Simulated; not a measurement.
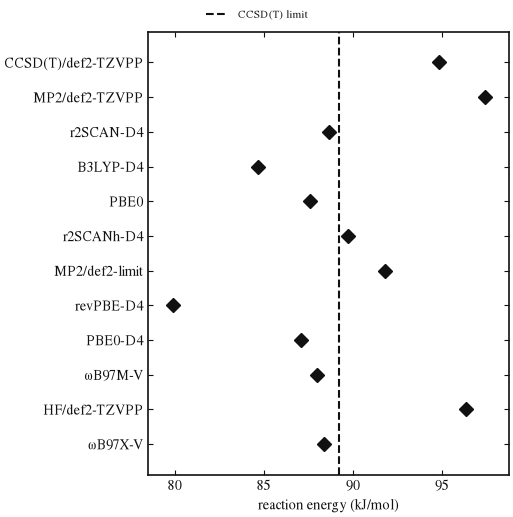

Electronic reaction energy of GeH₄S₂ ([SH][GeH2][SH]) → GeH₄S₂ (S[S][GeH3]) (SMILES in brackets) at several levels (functionals in def2-TZVPP unless a basis is named), isolated molecules at PBE0-D4 triple-zeta geometries, minima by their frequencies, no zero-point or thermal terms. The line is frozen-core CCSD(T) at the basis limit (MP2 extrapolated from triple and quadruple zeta, plus CCSD(T) less MP2 in a smaller set). No dispersion term is added to PBE0. The distance of CCSD(T)/def2-TZVPP and MP2/def2-TZVPP to the limit includes basis error. The limit lies 5.6 kJ/mol from CCSD(T)/def2-TZVPP, so the line itself is uncertain by a part of that.

### Which level comes closest to the line (CCSD(T) limit), and which misses most?

Closest r2SCANh-D4 (89.7 kJ/mol) and r2SCAN-D4 (88.7 kJ/mol), against 89.2 kJ/mol; farthest revPBE-D4 (79.9 kJ/mol).

### What do zero-point energy and temperature add?

Zero-point change −0.1 kJ/mol; at 298.15 K and 1 bar the CCSD(T) limit plus thermal terms gives an enthalpy of reaction of 88.0 and a free energy of 90.7 kJ/mol (harmonic PBE0-D4 modes, ideal gas).

Note: no scalar relativity up to krypton; outer-core shells are correlated without core-valence functions, which makes the correlated values less sure.
